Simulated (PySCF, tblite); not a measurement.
# C3H6Cl2: changes of charge, part 2 of 3

tblite 0.8.0 and PySCF 2.14.0. Atoms count from 0. Earlier steps stand in the parts before.

### Step 8. Geometry optimisation with GFN2-xTB

This step treats C3H6Cl2+ (doublet), labelled `C[C@@H]([Cl+])CCl` (the label fixes atoms and charge, not where charge and spin sit).

The job: settings as JSON, then the geometry in Å.

```
{"job": {"kind": "relax", "xc": "GFN2-xTB", "basis": "xTB"}, "charge": 1, "multiplicity": 2}
C     -1.229900    -0.350500    -0.216200
C     -0.046600     0.567300    -0.188800
Cl    -0.321300     1.934800     0.964300
C      1.236100    -0.092000     0.298900
Cl     1.764200    -1.384700    -0.812600
H     -1.071200    -1.175000    -0.919000
H     -2.130900     0.214800    -0.563400
H     -1.447500    -0.756400     0.788200
H      0.153600     1.016600    -1.147100
H      2.048300     0.616900     0.396600
H      1.082200    -0.587000     1.291300
```

The log of the run:

```text
step      E/eV     max force
  0    -491.48248    1.198
  1    -491.53114    0.428
  2    -491.53905    0.189
  3    -491.54293    0.178
  4    -491.54682    0.154
  5    -491.54915    0.161
  6    -491.55129    0.137
  7    -491.55279    0.122
  8    -491.55388    0.103
  9    -491.55459    0.069
 10    -491.55495    0.045
 11    -491.55513    0.039
 12    -491.55529    0.044
 13    -491.55547    0.045
 14    -491.55564    0.035
 15    -491.55578    0.029
 16    -491.55586    0.024
 17    -491.55594    0.026
 18    -491.55601    0.022
 19    -491.55609    0.023
 20    -491.55617    0.028
 21    -491.55625    0.027
 22    -491.55634    0.027
 23    -491.55643    0.028
 24    -491.55652    0.028
 25    -491.55663    0.039
 26    -491.55676    0.036
 27    -491.55688    0.035
 28    -491.55697    0.031
 29    -491.55707    0.031
 30    -491.55717    0.035
 31    -491.55726    0.029
 32    -491.55731    0.016
 33    -491.55733    0.011
 34    -491.55734    0.013
 35    -491.55736    0.014
 36    -491.55738    0.010
```

Relaxation path: (not every step is listed)

| step | energy from step 0 (eV) | largest force (eV/Å) |
| --- | --- | --- |
| 0 | 0.0000 | 1.1982 |
| 1 | -0.0487 | 0.4278 |
| 2 | -0.0566 | 0.1891 |
| 3 | -0.0605 | 0.1777 |
| 4 | -0.0643 | 0.1543 |
| 5 | -0.0667 | 0.1614 |
| 6 | -0.0688 | 0.1373 |
| 7 | -0.0703 | 0.1218 |
| 8 | -0.0714 | 0.1028 |
| 10 | -0.0725 | 0.0453 |
| 12 | -0.0728 | 0.0436 |
| 14 | -0.0732 | 0.0347 |
| 16 | -0.0734 | 0.0238 |
| 18 | -0.0735 | 0.0220 |
| 20 | -0.0737 | 0.0283 |
| 22 | -0.0739 | 0.0268 |
| 24 | -0.0740 | 0.0277 |
| 26 | -0.0743 | 0.0358 |
| 28 | -0.0745 | 0.0313 |
| 30 | -0.0747 | 0.0355 |
| 31 | -0.0748 | 0.0293 |
| 32 | -0.0748 | 0.0158 |
| 33 | -0.0748 | 0.0114 |
| 34 | -0.0749 | 0.0135 |
| 35 | -0.0749 | 0.0136 |
| 36 | -0.0749 | 0.0100 |

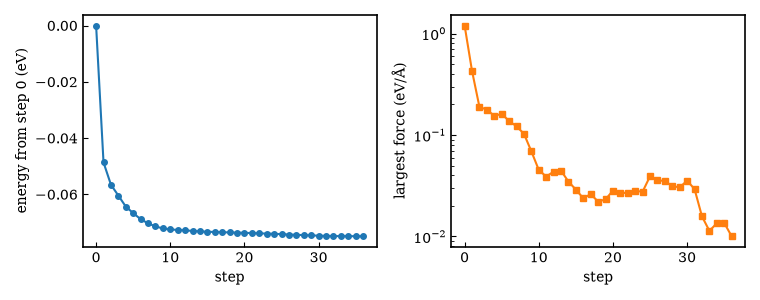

Energy and largest force along the relaxation.

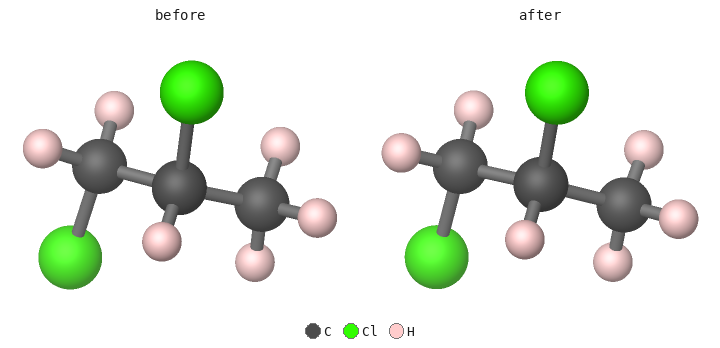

The geometry before (left) and after (right).

Close pairs (by a distance rule), those that changed most:

| bond | before (Å) | after (Å) | change (Å) |
| --- | --- | --- | --- |
| C0–H6 | 1.119 | 1.088 | -0.031 |
| C3–H10 | 1.120 | 1.095 | -0.025 |
| C1–H8 | 1.077 | 1.101 | +0.023 |
| C1–Cl2 | 1.810 | 1.786 | -0.023 |
| C1–C3 | 1.522 | 1.541 | +0.018 |
| C0–H7 | 1.105 | 1.089 | -0.016 |
| C0–C1 | 1.498 | 1.513 | +0.015 |
| C3–Cl4 | 1.785 | 1.772 | -0.013 |

The end geometry stands in the next job.

### Step 9. Harmonic vibrations with GFN2-xTB

The job: settings as JSON, then the geometry in Å.

```
{"job": {"kind": "ir", "xc": "GFN2-xTB", "basis": "xTB"}, "charge": 1, "multiplicity": 2}
C     -1.234786    -0.342944    -0.223076
C     -0.044118     0.585906    -0.137154
Cl    -0.375977     1.956954     0.959024
C      1.256530    -0.110823     0.305961
Cl     1.698290    -1.430337    -0.790645
H     -1.014642    -1.151051    -0.918633
H     -2.120334     0.186202    -0.569575
H     -1.473970    -0.776796     0.747164
H      0.133300     1.053440    -1.117587
H      2.094810     0.590081     0.340225
H      1.117857    -0.555735     1.296295
```

The log of the run:

```text
mode    cm-1     km/mol
  1      78.6      2.88
  2     163.6      6.21
  3     194.7      1.56
  4     253.0      0.83
  5     288.0      8.58
  6     351.1      3.57
  7     664.4      4.04
  8     723.7      7.90
  9     767.7      6.57
 10     831.5     21.80
 11     927.1     29.67
 12     951.2     47.25
 13    1019.3      7.42
 14    1088.4     13.08
 15    1119.6      1.06
 16    1133.9      1.71
 17    1200.3     12.82
 18    1318.4     56.65
 19    1363.9     41.36
 20    1373.2     94.04
 21    1420.4     31.14
 22    2834.5     36.57
 23    2928.9     57.45
 24    2948.1     47.39
 25    3021.1     28.93
 26    3028.4     11.98
 27    3043.0     50.21
ZPE 209.563  H(298)-E 229.670  G(298)-E 125.987 kJ/mol  S 347.76 J/(mol K)
```

The strongest bands and the atoms that carry them (share of the mass-weighted mode):

| cm⁻¹ | km/mol | atoms |
| --- | --- | --- |
| 951 | 47.2 | H6 23 %, C0 22 %, H7 19 %, C1 17 % |
| 1318 | 56.6 | H9 38 %, H10 38 % |
| 1364 | 41.4 | H5 47 %, H7 20 %, H6 18 % |
| 1373 | 94.0 | H7 31 %, H6 29 %, H5 20 %, C0 14 % |
| 2834 | 36.6 | H8 93 % |
| 2929 | 57.5 | H10 92 % |
| 2948 | 47.4 | H9 92 % |
| 3043 | 50.2 | H6 90 % |

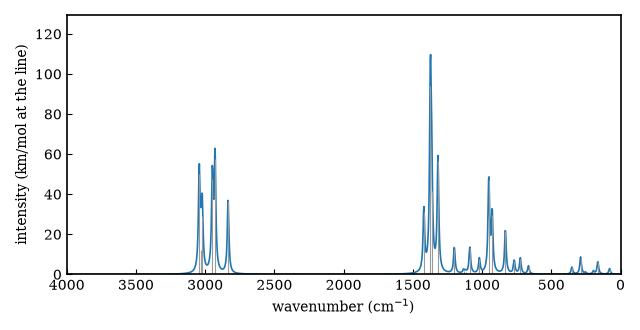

The infrared spectrum from these modes, unscaled. Lines are broadened to a width of 14 cm⁻¹ (Lorentzian).

### Step 10. Relaxing the molecule at PBE0-D3(BJ)/ma-def2-SVP

This step treats C3H6Cl2+ (doublet), labelled `C[C@@H]([Cl+])CCl` (the label fixes atoms and charge, not where charge and spin sit).

Settings changed since step 9:

```diff
@@ -1,2 +1,2 @@
-{"job": {"kind": "ir", "xc": "GFN2-xTB", "basis": "xTB"}, "charge": 1, "multiplicity": 2}
+{"job": {"xc": "PBE0", "basis": "ma-def2-SVP", "d3": "d3bj", "grid": 1, "kind": "geom"}, "charge": 1, "multiplicity": 2}
 C     -1.234786    -0.342944    -0.223076
```

The log of the run:

```text
step   0  E = -1037.14667312  max force = 0.026939
step   1  E = -1037.14725197  max force = 0.029908
step   2  E = -1037.15034638  max force = 0.020700
step   3  E = -1037.15211613  max force = 0.005070
step   4  E = -1037.15235002  max force = 0.003761
step   5  E = -1037.15244206  max force = 0.002046
step   6  E = -1037.15248560  max force = 0.001822
step   7  E = -1037.15251884  max force = 0.001062
step   8  E = -1037.15252976  max force = 0.000399
optimisation converged
```

Run time: 90 s. Hardware: 1 thread of Arm Neoverse V1, shared host; peak memory 0.52 GiB.

The steps of the relaxation:

| step | energy from step 0 (eV) | largest force component (eV/Å) |
| --- | --- | --- |
| 0 | 0.0000 | 1.3853 |
| 1 | -0.0158 | 1.5379 |
| 2 | -0.1000 | 1.0644 |
| 3 | -0.1481 | 0.2607 |
| 4 | -0.1545 | 0.1934 |
| 5 | -0.1570 | 0.1052 |
| 6 | -0.1582 | 0.0937 |
| 7 | -0.1591 | 0.0546 |
| 8 | -0.1594 | 0.0205 |

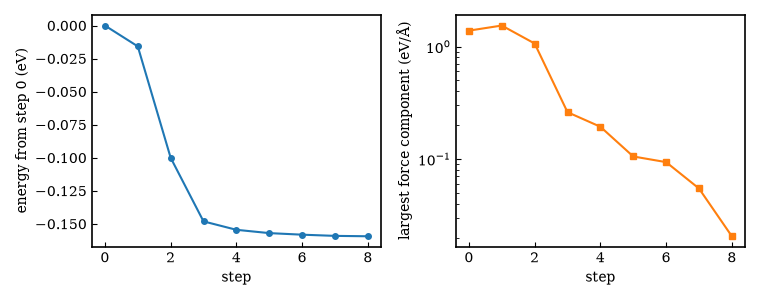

Energy and force, step by step.

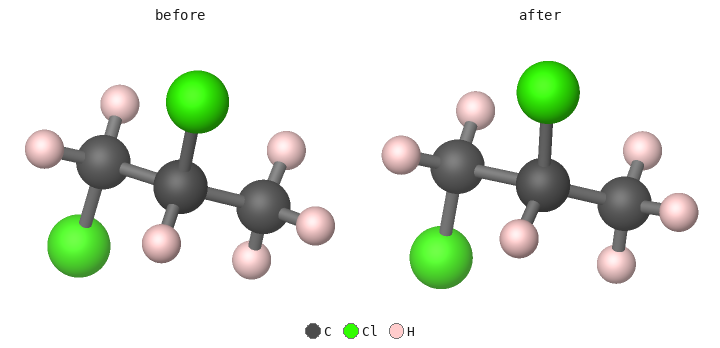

Before and after, at one scale.

Close pairs (by a distance rule), those that changed most:

| bond | before (Å) | after (Å) | change (Å) |
| --- | --- | --- | --- |
| C1–C3 | 1.541 | 1.680 | +0.139 |
| C3–Cl4 | 1.772 | 1.717 | -0.055 |
| C1–Cl2 | 1.786 | 1.733 | -0.054 |
| C0–C1 | 1.513 | 1.497 | -0.015 |
| C0–H6 | 1.088 | 1.102 | +0.014 |
| C0–H7 | 1.089 | 1.102 | +0.012 |
| C0–H5 | 1.089 | 1.101 | +0.012 |
| C3–H10 | 1.095 | 1.099 | +0.004 |

The end geometry stands in the next job.

| at the end point | value |
| --- | --- |
| point group (found at 0.08 Å tolerance) | C1 |
| rotational constants (GHz, main isotopes) | 6.681, 1.517, 1.293 |
| ⟨S²⟩ | 0.753 |

### Step 11. Harmonic vibrations (C3H6Cl2+ (doublet), C[C@@H]([Cl+])CCl): PBE0-D3(BJ)/ma-def2-SVP

The job: settings as JSON, then the geometry in Å.

```
{"job": {"xc": "PBE0", "basis": "ma-def2-SVP", "d3": "d3bj", "grid": 2, "kind": "hessian"}, "charge": 1, "multiplicity": 2}
C     -1.272156    -0.316498    -0.177157
C     -0.105652     0.620188    -0.111309
Cl    -0.226795     1.828565     1.124655
C      1.328028    -0.180199     0.242780
Cl     1.619260    -1.345938    -0.983141
H     -1.126671    -1.032207    -1.000670
H     -2.187383     0.266875    -0.368437
H     -1.425100    -0.878478     0.757785
H      0.143618     1.132786    -1.055754
H      2.120104     0.579193     0.246720
H      1.168775    -0.671731     1.212611
```

The log of the run:

```text
coarse grid: 10232 points
cycle   1  E = -1036.9917049170  dE =  7.329e-01  |g| = 2.987e-01  |ddm| = 2.550e+00
cycle   2  E = -1036.9272736407  dE =  6.443e-02  |g| = 4.808e-01  |ddm| = 1.240e+00
cycle   3  E = -1037.0429038147  dE = -1.156e-01  |g| = 4.505e-02  |ddm| = 6.624e-01
cycle   4  E = -1037.0437580827  dE = -8.543e-04  |g| = 2.651e-02  |ddm| = 9.775e-02
cycle   5  E = -1037.0441353133  dE = -3.772e-04  |g| = 6.638e-03  |ddm| = 4.794e-02
cycle   6  E = -1037.0441598416  dE = -2.453e-05  |g| = 4.361e-03  |ddm| = 1.710e-02
cycle   7  E = -1037.0441767451  dE = -1.690e-05  |g| = 1.934e-03  |ddm| = 1.175e-02
cycle   8  E = -1037.0441834662  dE = -6.721e-06  |g| = 7.483e-04  |ddm| = 7.735e-03
final grid: 89352 points
cycle   9  E = -1037.1525167943  dE = -1.829e-05  |g| = 4.607e-03  |ddm| = 2.569e-02
cycle  10  E = -1037.1525031596  dE =  1.363e-05  |g| = 6.941e-03  |ddm| = 1.287e-02
cycle  11  E = -1037.1525284885  dE = -2.533e-05  |g| = 9.769e-04  |ddm| = 9.670e-03
cycle  12  E = -1037.1525291523  dE = -6.638e-07  |g| = 2.941e-04  |ddm| = 2.224e-03
cycle  13  E = -1037.1525293145  dE = -1.622e-07  |g| = 1.935e-04  |ddm| = 1.022e-03
cycle  14  E = -1037.1525294770  dE = -1.625e-07  |g| = 1.146e-04  |ddm| = 1.194e-03
cycle  15  E = -1037.1525296216  dE = -1.445e-07  |g| = 5.769e-05  |ddm| = 1.832e-03
cycle  16  E = -1037.1525296511  dE = -2.956e-08  |g| = 1.996e-05  |ddm| = 1.016e-03
cycle  17  E = -1037.1525296529  dE = -1.743e-09  |g| = 9.562e-06  |ddm| = 2.454e-04
cycle  18  E = -1037.1525296530  dE = -1.723e-10  |g| = 3.772e-06  |ddm| = 4.602e-05
cycle  19  E = -1037.1525296531  dE = -3.774e-11  |g| = 1.925e-06  |ddm| = 2.325e-05
converged SCF energy = -1037.1525296531

mode    cm-1
  1      98.5
  2     204.3
  3     236.9
  4     249.0
  5     362.3
  6     383.1
  7     536.9
  8     719.4
  9     775.6
 10     820.9
 11     929.3
 12     995.1
 13    1059.3
 14    1143.8
 15    1155.2
 16    1227.4
 17    1287.2
 18    1375.0
 19    1395.6
 20    1423.4
 21    1441.2
 22    3049.8
 23    3091.4
 24    3112.7
 25    3151.1
 26    3164.3
 27    3228.2
ZPE 219.017  H(298)-E 238.469  G(298)-E 136.369 kJ/mol  S 342.44 J/(mol K)
```

Run time: 7.3 min. Hardware: 1 thread of Arm Neoverse V1, shared host; peak memory 2.1 GiB.

Zero-point energy 219.02 kJ/mol (xTB gave 209.56).

### Step 12. Single point (C₃H₆Cl₂): wB97X-D3(BJ)/ma-def2-TZVP

Geometry: PBE0-D3(BJ)/ma-def2-SVP, that of another charge or spin state.

Settings changed since step 11:

```diff
@@ -1,2 +1,2 @@
-{"job": {"xc": "PBE0", "basis": "ma-def2-SVP", "d3": "d3bj", "grid": 2, "kind": "hessian"}, "charge": 1, "multiplicity": 2}
+{"job": {"kind": "sp", "xc": "wB97X", "basis": "ma-def2-TZVP", "d3": "d3bj", "grid": 2}, "charge": 0, "multiplicity": 1}
 C     -1.272156    -0.316498    -0.177157
```

The log of the run:

```text
coarse grid: 10232 points
cycle   1  E = -1038.4449899933  dE =  5.473e-01  |g| = 4.192e-01  |ddm| = 2.260e+00
cycle   2  E = -1038.4624828288  dE = -1.749e-02  |g| = 3.911e-01  |ddm| = 6.741e-01
cycle   3  E = -1038.4965023612  dE = -3.402e-02  |g| = 3.094e-02  |ddm| = 2.904e-01
cycle   4  E = -1038.4969060652  dE = -4.037e-04  |g| = 1.194e-02  |ddm| = 6.256e-02
cycle   5  E = -1038.4969603558  dE = -5.429e-05  |g| = 4.677e-03  |ddm| = 2.615e-02
cycle   6  E = -1038.4969683048  dE = -7.949e-06  |g| = 1.427e-03  |ddm| = 9.273e-03
final grid: 89352 points
cycle   7  E = -1038.4813275554  dE = -4.476e-05  |g| = 6.406e-03  |ddm| = 3.742e-02
cycle   8  E = -1038.4813301357  dE = -2.580e-06  |g| = 3.067e-03  |ddm| = 6.444e-03
cycle   9  E = -1038.4813312011  dE = -1.065e-06  |g| = 4.295e-04  |ddm| = 2.394e-03
cycle  10  E = -1038.4813312449  dE = -4.385e-08  |g| = 1.572e-04  |ddm| = 5.447e-04
cycle  11  E = -1038.4813312522  dE = -7.260e-09  |g| = 3.200e-05  |ddm| = 2.673e-04
converged SCF energy = -1038.4813312522
```

Wall time 11 s (1 thread of Arm Neoverse V1, shared host); peak memory 0.74 GiB.

### Step 13. Single point (C3H6Cl2+ (doublet), C[C@@H]([Cl+])CCl): wB97X-D3(BJ)/ma-def2-TZVP

Geometry: PBE0-D3(BJ)/ma-def2-SVP.

Settings changed since step 12:

```diff
@@ -1,2 +1,2 @@
-{"job": {"kind": "sp", "xc": "wB97X", "basis": "ma-def2-TZVP", "d3": "d3bj", "grid": 2}, "charge": 0, "multiplicity": 1}
+{"job": {"kind": "sp", "xc": "wB97X", "basis": "ma-def2-TZVP", "d3": "d3bj", "grid": 2}, "charge": 1, "multiplicity": 2}
 C     -1.272156    -0.316498    -0.177157
```

The log of the run:

```text
final grid: 89352 points
cycle   1  E = -1038.0881848637  dE = -2.068e-02  |g| = 1.484e-01  |ddm| = 4.160e-01
cycle   2  E = -1038.0901503768  dE = -1.966e-03  |g| = 1.317e-01  |ddm| = 2.052e-01
cycle   3  E = -1038.0980630128  dE = -7.913e-03  |g| = 2.141e-02  |ddm| = 9.333e-02
cycle   4  E = -1038.0982799780  dE = -2.170e-04  |g| = 4.870e-03  |ddm| = 1.821e-02
cycle   5  E = -1038.0983305994  dE = -5.062e-05  |g| = 2.237e-03  |ddm| = 1.180e-02
cycle   6  E = -1038.0983456911  dE = -1.509e-05  |g| = 1.104e-03  |ddm| = 6.303e-03
cycle   7  E = -1038.0983500210  dE = -4.330e-06  |g| = 6.284e-04  |ddm| = 3.456e-03
cycle   8  E = -1038.0983516412  dE = -1.620e-06  |g| = 2.383e-04  |ddm| = 2.555e-03
cycle   9  E = -1038.0983519625  dE = -3.213e-07  |g| = 1.749e-04  |ddm| = 1.001e-03
cycle  10  E = -1038.0983521045  dE = -1.420e-07  |g| = 1.166e-04  |ddm| = 6.323e-04
cycle  11  E = -1038.0983522366  dE = -1.321e-07  |g| = 8.338e-05  |ddm| = 7.845e-04
cycle  12  E = -1038.0983523106  dE = -7.402e-08  |g| = 5.750e-05  |ddm| = 6.162e-04
cycle  13  E = -1038.0983523539  dE = -4.331e-08  |g| = 3.326e-05  |ddm| = 6.482e-04
cycle  14  E = -1038.0983523656  dE = -1.173e-08  |g| = 1.293e-05  |ddm| = 3.487e-04
cycle  15  E = -1038.0983523672  dE = -1.586e-09  |g| = 7.950e-06  |ddm| = 1.427e-04
converged SCF energy = -1038.0983523672
```

Wall time 33 s (1 thread of Arm Neoverse V1, shared host); peak memory 0.8 GiB.

[end of part 2 of 3]
